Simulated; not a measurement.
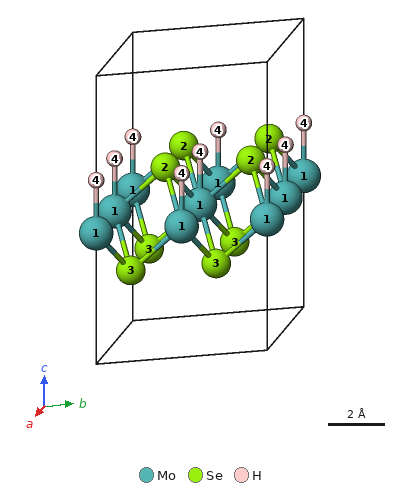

**Figure 1.** The structure as given in the input (ball-and-stick view of the 2 × 2 repeat of the cell, with the vacuum cut short, seen slightly off an axis; atoms are numbered from 1 in the order of the input).

**MoHSe₂: geometry relaxation (part 1 of 3)**

System: MoHSe₂ (slab, 4 atoms in the cell).
Method: DFT PBE+D3(BJ), scalar-relativistic, plane waves, PAW, PAW set soft_1, spin-polarised.

The input holds or restrains some coordinates. Figures and captions count atoms from 1; the log counts them from 0 in places.

What the program printed:
```
Engine: dft, aarch64-unknown-linux-gnu
Pseudopotentials: kind: paw
Pseudopotential: Mo, paw, valence charge 14, recommended cutoff 420 eV (normal), [file]
Pseudopotential: Se, paw, valence charge 16, recommended cutoff 420 eV (normal), [file]
Pseudopotential: H, paw, valence charge 1, recommended cutoff 420 eV (normal), [file]
Functional definition: PBE
  parameter kappa = 0.804
  parameter beta = 0.06672455060314922
  exchange = pbe_x(kappa = kappa, mu = beta*pi^2/3)
  correlation = pbe_c(beta = beta)
Crystal: 4 atoms, lattice volume = 171.840 Å³
Basis set: ecut = 420 eV, 3435 PW (Γ), exchange–correlation on 48×48×256 points (8 copies of the dense FFT grid, shifted against one another)
Bands: 29, of which v1, the nominal top of the filled ones, is band 24 counted from 1 (23 counted from 0)
Symmetry: 6 space group operations
k-points: 12 of 81 (time reversal used)
Non-local potential: Mo, projectors of the file, l = 0: 3, l = 1: 2, l = 2: 2, l = 3: 1
Non-local potential: Se, projectors of the file, l = 0: 2, l = 1: 2, l = 2: 3, l = 3: 1
Non-local potential: H, projectors of the file, l = 0: 2, l = 1: 1
PAW form: soft (Blöchl's): semilocal exchange-correlation on the pseudo side does not see the compensation charge
PAW one-centre angular grid: Mo, 590 points (default); XC on 64 Gauss nodes
PAW one-centre angular grid: Se, 590 points (default); XC on 64 Gauss nodes
PAW one-centre angular grid: H, 110 points (default); XC on 64 Gauss nodes
Initial density: superposition of atomic densities (neutral atoms: chi_scale 0, normalization atom)
Starting moments: Σ|m| = 1 μB on 1 of 4 sites
Initial wavefunctions: pseudopotential atomic-orbital guess
Functional: x = pbe(κ = 0.804, μ = 0.2195149727645171), c = pbe(β = 0.06672455060314922)
SCF iter   1: F=—  HF=-15910.950375 eV  |F-HF|=—  |Δ(HF+E_count)|=         —  Δρ=2.26e-2 (↑2.20e-2 ↓2.26e-2)  dr2=4.11e0  dr2_m=2.12e-1  M=0.060 μB ∫|m|=0.338 μB  β_m=0.30  ethr=3.10e-3  p=0.000 e·Å  D=5.16e-6 V/Å  ΔV_dip=-0.00 eV  dr2_dipole=2.18e-1  V_vac-E_F(+/−)=4.92/4.92 eV  ⟨swp⟩=8.7  Hψ=3428  notcnv=0
efield: sawtooth ramp at fractional position 0.7883 (placed from the atoms, in the widest stretch of the axis that holds none; the zero of the levels goes with the place), width 0.0400; the density the first Hamiltonian is built on has a dipole p = 0.000 e·Å; the dipole correction subtracts the counter field D = 5.16e-6 V/Å, which shifts the + side's vacuum level by -0.00 eV against the − side's; the planar-averaged density in the ramp window peaks in size at 3.9e-6 e/Å³
preconditioner: auto → LDOS  [metal: Δε(μ)=0.088 eV  Ē_g=9.330 eV  σ=0.100 eV  W_gap=0.45  n_scr=12 (ndim 8)  ℏωp=12.3 eV  f_vac=0.626  D(μ)=1.30/eV (n_scr^D=6)]
spin=Collinear: LDOS preconditioning applied to the charge; magnetization (m = ρ↑ − ρ↓) channel mixes plain (no charge-response kernel on spin).
SCF iter   2: F=—  HF=-15910.603044 eV  |F-HF|=—  |Δ(HF+E_count)|=   3.47e-1  Δρ=1.59e-2 (↑1.37e-2 ↓1.59e-2)  dr2=1.30e0  dr2_m=1.43e-1  M=0.049 μB ∫|m|=0.250 μB  β_m=0.30  ethr=3.10e-3  p=0.021 e·Å  D=2.20e-2 V/Å  ΔV_dip=-0.42 eV  dr2_dipole=4.23e-2  V_vac-E_F(+/−)=4.41/4.83 eV  ⟨swp⟩=2.5  Hψ=1165  notcnv=0  defer=18  κ⁻¹=1.0e0(r=1)
preconditioner: auto → none  [insulator: Δε(μ)=0.190 eV  Ē_g=9.064 eV  σ=0.100 eV  W_gap=0.55  n_scr=12 (ndim 8)  ℏωp=12.3 eV  f_vac=0.628  D(μ)=1.12/eV (n_scr^D=6)  ε∞_Penn≈2.9]
SCF iter   3: F=—  HF=-15910.533368 eV  |F-HF|=—  |Δ(HF+E_count)|=   6.97e-2  Δρ=9.13e-3 (↑9.13e-3 ↓8.68e-3)  dr2=3.99e-1  dr2_m=9.69e-2  M=0.050 μB ∫|m|=0.172 μB  β_m=0.30  ethr=2.77e-3  p=0.009 e·Å  D=9.31e-3 V/Å  ΔV_dip=-0.18 eV  dr2_dipole=7.80e-2  V_vac-E_F(+/−)=4.41/4.59 eV  ⟨swp⟩=2.1  Hψ=975  notcnv=0  defer=18  κ⁻¹=1.4e-1(r=2)
SCF iter   4: F=—  HF=-15910.577093 eV  |F-HF|=—  |Δ(HF+E_count)|=   4.37e-2  Δρ=7.52e-3 (↑6.12e-3 ↓7.52e-3)  dr2=7.09e-2  dr2_m=5.82e-2  M=0.043 μB ∫|m|=0.139 μB  β_m=0.30  ethr=8.50e-4  p=0.045 e·Å  D=4.79e-2 V/Å  ΔV_dip=-0.91 eV  dr2_dipole=1.15e-2  V_vac-E_F(+/−)=3.85/4.76 eV  ⟨swp⟩=2.8  Hψ=1066  notcnv=0  defer=16  κ⁻¹=6.7e-3(r=3)
SCF iter   5: F=—  HF=-15910.627929 eV  |F-HF|=—  |Δ(HF+E_count)|=   5.08e-2  Δρ=5.75e-3 (↑5.00e-3 ↓5.75e-3)  dr2=7.96e-2  dr2_m=3.66e-2  M=0.022 μB ∫|m|=0.113 μB  β_m=0.30  ethr=1.51e-4  p=0.030 e·Å  D=3.14e-2 V/Å  ΔV_dip=-0.60 eV  dr2_dipole=8.67e-3  V_vac-E_F(+/−)=3.89/4.48 eV  ⟨swp⟩=2.0  Hψ=1038  notcnv=0  defer=16  κ⁻¹=5.3e-3(r=4)
SCF iter   6: F=—  HF=-15910.649867 eV  |F-HF|=—  |Δ(HF+E_count)|=   2.19e-2  Δρ=3.85e-3 (↑3.83e-3 ↓3.85e-3)  dr2=2.67e-3  dr2_m=2.26e-2  M=0.018 μB ∫|m|=0.089 μB  β_m=0.30  ethr=1.51e-4  p=0.038 e·Å  D=3.99e-2 V/Å  ΔV_dip=-0.76 eV  dr2_dipole=9.35e-5  V_vac-E_F(+/−)=3.81/4.57 eV  ⟨swp⟩=2.0  Hψ=887  notcnv=0  defer=18  κ⁻¹=3.0e-4(r=5)
SCF iter   7: F=—  HF=-15910.666340 eV  |F-HF|=—  |Δ(HF+E_count)|=   1.65e-2  Δρ=3.01e-3 (↑3.01e-3 ↓2.95e-3)  dr2=3.57e-4  dr2_m=1.39e-2  M=0.012 μB ∫|m|=0.072 μB  β_m=0.33  ethr=5.68e-6  p=0.039 e·Å  D=4.13e-2 V/Å  ΔV_dip=-0.78 eV  dr2_dipole=2.46e-5  V_vac-E_F(+/−)=3.82/4.60 eV  ⟨swp⟩=2.9  Hψ=1045  notcnv=0  defer=18
Mixer restart at iter 7: flushing history
spin-set hold released at iteration 7 (site moments contracting): the magnetisation degrees of freedom join the quasi-Newton model from the next iteration; the mixer history was flushed
SCF iter   8: F=—  HF=-15910.676968 eV  |F-HF|=—  |Δ(HF+E_count)|=   1.06e-2  Δρ=2.28e-3 (↑2.28e-3 ↓2.28e-3)  dr2=1.43e-3  dr2_m=8.08e-3  M=0.007 μB ∫|m|=0.057 μB  β_m=0.32  ethr=7.59e-7  p=0.037 e·Å  D=3.91e-2 V/Å  ΔV_dip=-0.74 eV  dr2_dipole=2.70e-4  V_vac-E_F(+/−)=3.82/4.57 eV  ⟨swp⟩=3.0  Hψ=1054  notcnv=0  defer=17  κ⁻¹=1.0e0(r=1)
density mixer auto → broyden: no gap read (density of states about μ 1.14 of a free-electron gas's, 12 screened modes)
SCF iter   9: F=—  HF=-15910.684691 eV  |F-HF|=—  |Δ(HF+E_count)|=   7.72e-3  Δρ=1.84e-3 (↑1.68e-3 ↓1.84e-3)  dr2=1.60e-2  dr2_m=4.51e-3  M=0.005 μB ∫|m|=0.044 μB  β_m=0.89  ethr=7.59e-7  p=0.045 e·Å  D=4.69e-2 V/Å  ΔV_dip=-0.89 eV  dr2_dipole=4.70e-3  V_vac-E_F(+/−)=3.79/4.68 eV  ⟨swp⟩=3.2  Hψ=1291  notcnv=0  defer=17  κ⁻¹=3.8e-2(r=2)
SCF iter  10: F=—  HF=-15910.691925 eV  |F-HF|=—  |Δ(HF+E_count)|=   7.23e-3  Δρ=4.12e-4 (↑4.12e-4 ↓3.88e-4)  dr2=5.11e-3  dr2_m=7.46e-5  M=-0.003 μB ∫|m|=0.009 μB  β_m=0.39  ethr=7.59e-7  p=0.035 e·Å  D=3.72e-2 V/Å  ΔV_dip=-0.71 eV  dr2_dipole=8.32e-4  V_vac-E_F(+/−)=3.89/4.59 eV  ⟨swp⟩=3.1  Hψ=1357  notcnv=0  defer=16  κ⁻¹=1.8e-2(r=3)
SCF iter  11: F=—  HF=-15910.691513 eV  |F-HF|=—  |Δ(HF+E_count)|=   4.12e-4  Δρ=1.58e-4 (↑1.48e-4 ↓1.58e-4)  dr2=6.01e-6  dr2_m=3.47e-5  M=-0.004 μB ∫|m|=0.007 μB  β_m=0.40  ethr=7.59e-7  p=0.038 e·Å  D=4.02e-2 V/Å  ΔV_dip=-0.76 eV  dr2_dipole=6.45e-8  V_vac-E_F(+/−)=3.83/4.59 eV  ⟨swp⟩=2.2  Hψ=961  notcnv=0  defer=16  κ⁻¹=1.3e-4(r=4)
SCF iter  12: F=—  HF=-15910.691584 eV  |F-HF|=—  |Δ(HF+E_count)|=   7.04e-5  Δρ=7.63e-5 (↑7.63e-5 ↓7.54e-5)  dr2=3.04e-6  dr2_m=8.45e-6  M=-0.002 μB ∫|m|=0.004 μB  β_m=0.55  ethr=1.28e-8  p=0.038 e·Å  D=4.04e-2 V/Å  ΔV_dip=-0.77 eV  dr2_dipole=1.26e-7  V_vac-E_F(+/−)=3.83/4.59 eV  ⟨swp⟩=12.2  Hψ=3353  notcnv=0  κ⁻¹=4.8e-5(r=5)
SCF iter  13: F=—  HF=-15910.691606 eV  |F-HF|=—  |Δ(HF+E_count)|=   2.29e-5  Δρ=1.43e-5 (↑1.43e-5 ↓1.02e-5)  dr2=3.24e-7  dr2_m=1.79e-7  M=-0.001 μB ∫|m|=0.001 μB  β_m=0.64  ethr=6.46e-9  p=0.038 e·Å  D=4.04e-2 V/Å  ΔV_dip=-0.77 eV  dr2_dipole=7.48e-10  V_vac-E_F(+/−)=3.83/4.59 eV  ⟨swp⟩=8.1  Hψ=2805  notcnv=0  κ⁻¹=3.6e-6(r=6)
SCF iter  14: F=—  HF=-15910.691607 eV  |F-HF|=—  |Δ(HF+E_count)|=   5.36e-7  Δρ=4.08e-6 (↑3.98e-6 ↓4.08e-6)  dr2=1.62e-8  dr2_m=2.12e-8  M=-0.000 μB ∫|m|=0.000 μB  β_m=0.82  ethr=6.90e-10  p=0.038 e·Å  D=4.04e-2 V/Å  ΔV_dip=-0.77 eV  dr2_dipole=3.36e-10  V_vac-E_F(+/−)=3.83/4.59 eV  ⟨swp⟩=4.6  Hψ=2249  notcnv=0  κ⁻¹=6.0e-7(r=7)
SCF iter  15: F=-15910.691607 eV  HF=-15910.691607 eV  |F-HF|=4.45e-8  |Δ(HF+E_count)|=   8.54e-8  Δρ=2.14e-6 (↑2.14e-6 ↓1.76e-6)  dr2=4.23e-9  dr2_m=4.99e-9  M=-0.000 μB ∫|m|=0.000 μB  ethr=3.44e-11  p=0.038 e·Å  D=4.04e-2 V/Å  ΔV_dip=-0.77 eV  dr2_dipole=6.20e-11  V_vac-E_F(+/−)=3.83/4.59 eV  ⟨swp⟩=3.4  Hψ=1602  notcnv=0
WARN: the starting moments were not kept: the SCF closed with an absolute magnetisation of 2.4e-4 μB, where they sum to 1 μB in size (1 site). That is at most 0.1 of that sum. Measured as dr2_m measures the in/out step, that magnetisation stands 1.4e-8 eV from none, at or under the dr2_threshold of 1.6e-5 eV: it is no larger than a step whose dr2_m would equal this threshold. The system may hold no moment; this SCF shows only that its start led to no more than that. To try another start: raise the starting moments (crystal.atoms[].spin, magnetization.per_species, magnetization.initial_magnetization, or on a non-collinear deck that types none of these the spinor_matrix: blocks that start its atoms; where the total moment is fixed, keep their sum and leave initial_magnetization as it is; typed ones take the place of any that the run laid by itself, positive ones on a crystal's lanthanoids without a Hubbard term where scf.initial_density.shell_occupations: [] is typed) or, if the notice of its spin-set hold's release reads "site moments contracting" or "site moments show no strong build", lengthen the hold (scf.mixing.spin_hold: { on: { confirm: 4 } }). Each may lead to a state that holds a moment. A second SCF, from the converged charge density, with the starting moments and any scf.initial_density.shell_occupations laid on it anew, would have followed, and was not run: the deck does not ask for one (magnetization.retry_lost_moments is false, the default). To let it run, set magnetization.retry_lost_moments: true and run the deck again, where that key's refused combinations let it; where memory then withholds it, that run's warning says so.
SCF 1 converged in 15 iterations: F = -15910.691607 eV  dr2 = 4.23e-9
  greatest PAW one-centre occupation: 1.000 electrons in one spin orbital (limit 2), on the Se atom at site 1 (counted from 0), in its partial waves of l = 2
relax step   1: F+E_penalty+E_count = -15910.69160710 eV  Δ(F+E_penalty+E_count) = +0.000e0 eV  max|allowed force component| = 4.877e-1 eV/Å  Δτ_max = 0.0000 Å  (15 SCF iters, dr2 threshold 1.56e-5 eV, accepted)
Initial density: handed on by an earlier stage of this run
Starting moments: Σ|m| = 1 μB on 1 of 4 sites; this step starts from the density that it was given
Initial wavefunctions: those handed on with the density
iter 1 solved again at ethr=3.64e-5 eV; its pass at ethr=3.10e-3 eV (dr2=1.71e-2 eV) is discarded
SCF iter   1: F=—  HF=-15910.653483 eV  |F-HF|=—  |Δ(HF+E_count)|=         —  Δρ=5.37e-3 (↑3.10e-3 ↓5.37e-3)  dr2=1.80e-2  dr2_m=2.61e-2  M=0.004 μB ∫|m|=0.060 μB  β_m=0.30  ethr=3.64e-5  p=0.038 e·Å  D=4.04e-2 V/Å  ΔV_dip=-0.77 eV  dr2_dipole=2.53e-4  V_vac-E_F(+/−)=3.86/4.63 eV  ⟨swp⟩=2.0  Hψ=2579  notcnv=0  defer=12
efield: sawtooth ramp at fractional position 0.7883 (handed on by an earlier solve), width 0.0400; the density the first Hamiltonian is built on has a dipole p = 0.038 e·Å; the dipole correction subtracts the counter field D = 4.04e-2 V/Å, which shifts the + side's vacuum level by -0.77 eV against the − side's; the planar-averaged density in the ramp window peaks in size at 7.2e-6 e/Å³
preconditioner: auto → LDOS  [metal: Δε(μ)=0.033 eV  Ē_g=8.850 eV  σ=0.100 eV  W_gap=0.18  n_scr=12 (ndim 8)  ℏωp=12.3 eV  f_vac=0.635  D(μ)=2.25/eV (n_scr^D=8)]
spin=Collinear: LDOS preconditioning applied to the charge; magnetization (m = ρ↑ − ρ↓) channel mixes plain (no charge-response kernel on spin).
SCF iter   2: F=—  HF=-15910.688995 eV  |F-HF|=—  |Δ(HF+E_count)|=   3.55e-2  Δρ=3.94e-3 (↑2.37e-3 ↓3.94e-3)  dr2=7.14e-3  dr2_m=1.47e-2  M=0.003 μB ∫|m|=0.047 μB  β_m=0.65  ethr=3.64e-5  p=0.038 e·Å  D=4.04e-2 V/Å  ΔV_dip=-0.77 eV  dr2_dipole=1.79e-4  V_vac-E_F(+/−)=3.86/4.62 eV  ⟨swp⟩=2.0  Hψ=1010  notcnv=0  defer=12
density mixer auto → msr1: a metal under ldos (density of states about μ 1.18 of a free-electron gas's, 12 screened modes)
SCF iter   3: F=—  HF=-15910.734470 eV  |F-HF|=—  |Δ(HF+E_count)|=   4.55e-2  Δρ=5.28e-4 (↑4.47e-4 ↓5.28e-4)  dr2=3.87e-4  dr2_m=3.09e-4  M=0.001 μB ∫|m|=0.011 μB  β_m=0.63  ethr=1.52e-5  p=0.036 e·Å  D=3.83e-2 V/Å  ΔV_dip=-0.73 eV  dr2_dipole=3.49e-6  V_vac-E_F(+/−)=3.88/4.60 eV  ⟨swp⟩=2.8  Hψ=1095  notcnv=0  defer=12
SCF iter   4: F=—  HF=-15910.735279 eV  |F-HF|=—  |Δ(HF+E_count)|=   8.09e-4  Δρ=1.50e-4 (↑1.50e-4 ↓1.13e-4)  dr2=1.78e-5  dr2_m=2.25e-5  M=0.001 μB ∫|m|=0.004 μB  β_m=0.72  ethr=8.23e-7  p=0.037 e·Å  D=3.87e-2 V/Å  ΔV_dip=-0.73 eV  dr2_dipole=6.63e-7  V_vac-E_F(+/−)=3.88/4.61 eV  ⟨swp⟩=3.1  Hψ=1214  notcnv=0  defer=13
iter 5 did not close the SCF: its close was put off for a magnetic moment that had not settled (scf_convergence_deferred on its scf_iter line)
SCF iter   5: F=-15910.735368 eV  HF=-15910.735363 eV  |F-HF|=5.08e-6  |Δ(HF+E_count)|=   8.42e-5  Δρ=4.43e-5 (↑4.43e-5 ↓3.76e-5)  dr2=1.61e-6  dr2_m=2.44e-6  M=0.000 μB ∫|m|=0.002 μB  β_m=0.78  ethr=3.16e-8  p=0.036 e·Å  D=3.84e-2 V/Å  ΔV_dip=-0.73 eV  dr2_dipole=3.73e-9  V_vac-E_F(+/−)=3.88/4.61 eV  ⟨swp⟩=12.1  Hψ=3391  notcnv=0
iter 6 did not close the SCF: its close was put off for a magnetic moment that had not settled (scf_convergence_deferred on its scf_iter line)
SCF iter   6: F=-15910.735371 eV  HF=-15910.735371 eV  |F-HF|=3.79e-7  |Δ(HF+E_count)|=   7.44e-6  Δρ=1.17e-5 (↑1.17e-5 ↓1.01e-5)  dr2=8.88e-8  dr2_m=1.70e-7  M=0.000 μB ∫|m|=0.001 μB  β_m=0.84  ethr=3.43e-9  p=0.036 e·Å  D=3.84e-2 V/Å  ΔV_dip=-0.73 eV  dr2_dipole=3.34e-9  V_vac-E_F(+/−)=3.88/4.61 eV  ⟨swp⟩=3.6  Hψ=2711  notcnv=0
iter 7 did not close the SCF: its close was put off for a magnetic moment that had not settled (scf_convergence_deferred on its scf_iter line)
SCF iter   7: F=-15910.735371 eV  HF=-15910.735371 eV  |F-HF|=2.04e-9  |Δ(HF+E_count)|=   5.15e-7  Δρ=3.21e-6 (↑3.17e-6 ↓3.21e-6)  dr2=2.83e-8  dr2_m=1.16e-8  M=0.000 μB ∫|m|=0.000 μB  β_m=0.80  ethr=1.89e-10  p=0.036 e·Å  D=3.84e-2 V/Å  ΔV_dip=-0.73 eV  dr2_dipole=4.77e-11  V_vac-E_F(+/−)=3.88/4.61 eV  ⟨swp⟩=2.9  Hψ=2428  notcnv=0
SCF iter   8: F=-15910.735371 eV  HF=-15910.735371 eV  |F-HF|=2.70e-9  |Δ(HF+E_count)|=   2.20e-8  Δρ=1.13e-6 (↑1.06e-6 ↓1.13e-6)  dr2=1.00e-9  dr2_m=1.70e-9  M=0.000 μB ∫|m|=0.000 μB  ethr=6.02e-11  p=0.036 e·Å  D=3.84e-2 V/Å  ΔV_dip=-0.73 eV  dr2_dipole=1.58e-11  V_vac-E_F(+/−)=3.88/4.61 eV  ⟨swp⟩=2.0  Hψ=2167  notcnv=0
the starting moments were not kept: the SCF closed with an absolute magnetisation of 8.4e-5 μB, where they sum to 1 μB in size (1 site). That is at most 0.1 of that sum. Measured as dr2_m measures the in/out step, that magnetisation stands 8.9e-10 eV from none, at or under the dr2_threshold of 1.5e-5 eV: it is no larger than a step whose dr2_m would equal this threshold.
SCF 2 converged in 8 iterations: F = -15910.735371 eV  dr2 = 1.00e-9
relax step   2: F+E_penalty+E_count = -15910.73537111 eV  Δ(F+E_penalty+E_count) = -4.376e-2 eV  max|allowed force component| = 1.134e-1 eV/Å  Δτ_max = 0.1311 Å  (8 SCF iters, dr2 threshold 1.49e-5 eV, accepted)
```

The PBE+D3(BJ) relaxation behind this (4 atoms in its input) took 2 min on one thread of Arm Neoverse N1, with a peak memory of 0.44 GiB. Command: `dft run input.yaml --threads 1 --pin off --max-ram 3072MiB --backend cpu --events-out ev --progress --plain --runs-dir out`. The host was shared, so the time is rough. The program was a development build.
